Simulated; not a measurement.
# Correcting a cheap level on N-containing molecules

The atomisation enthalpy at 298 K in kJ/mol of 6 N-containing molecules: x at MP2/def2-SVP, y from tabulated heats of molecules and atoms (CRC Handbook of Chemistry and Physics). Shapes, held fixed at every level: PBE0-D4/def2-TZVP. Flexible molecules stand in one conformer, not always the lowest. Computed values hold a harmonic thermal term (PBE0-D4/def2-TZVP) and the atoms' spin-orbit lowering. Programs: an electronic-structure code.

| molecule | x (kJ/mol) | y (kJ/mol) |
| --- | --- | --- |
| C2H5NO (acetamide) | 3339 | 3484 |
| C3H7N (cyclopropylamine) | 3905 | 4072 |
| C3H5NO (acrylamide) | 3950 | ? |
| C4H9N (pyrrolidine) | 5096 | 5306 |
| C5H7N (2-methyl-1H-pyrrole) | 5369 | 5509 |
| C4H11N (tert-butylamine) | 5610 | 5859 |

**Question.** Fit y = c + s·x to the known rows and predict y for C3H5NO.

**Answer.** 
1. Means of the 5 rows: x = 4663.80, y = 4846.0.
2. Σ(Δx)² = 3910271, Σ(Δx·Δy) = 4016549, so the slope is 4016549/3910271 = 1.0272.
3. Intercept: 4846.0 − (1.0272) × 4663.80 = 55.3. The largest residual of the fit is 61.
4. C3H5NO: 55.3 + 1.0272 × 3950 = 4113 kJ/mol.

The tabulated heats give 4092 kJ/mol, so the prediction is off by +21 kJ/mol, within the largest residual. Uncorrected, MP2/def2-SVP misses it by -142 kJ/mol, and the other rows by 182 on average. The line removes about 90 % of this miss. Left out in turn, the other rows are missed by 39 kJ/mol on average, so much of the error is systematic among these molecules.

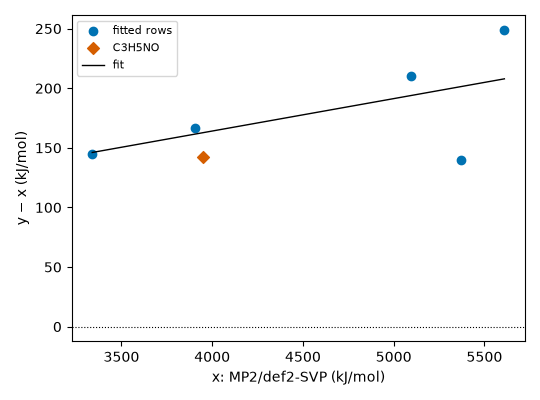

The correction y − x against x, with the fitted line and the withheld molecule.

Cost: 12 timed runs behind this (inputs of 9 to 16 atoms) took 1.8 s to 6.2 min of wall time each (median 33 s), on 4 threads of various AMD EPYC, Arm Neoverse and Intel Xeon processors (where recorded). Launch command of the longest: `dft run in.yaml --threads 4 --pin off --events-out ev --progress --plain --max-ram 10444MiB`. Some hosts were shared with other jobs. The program was a development build.
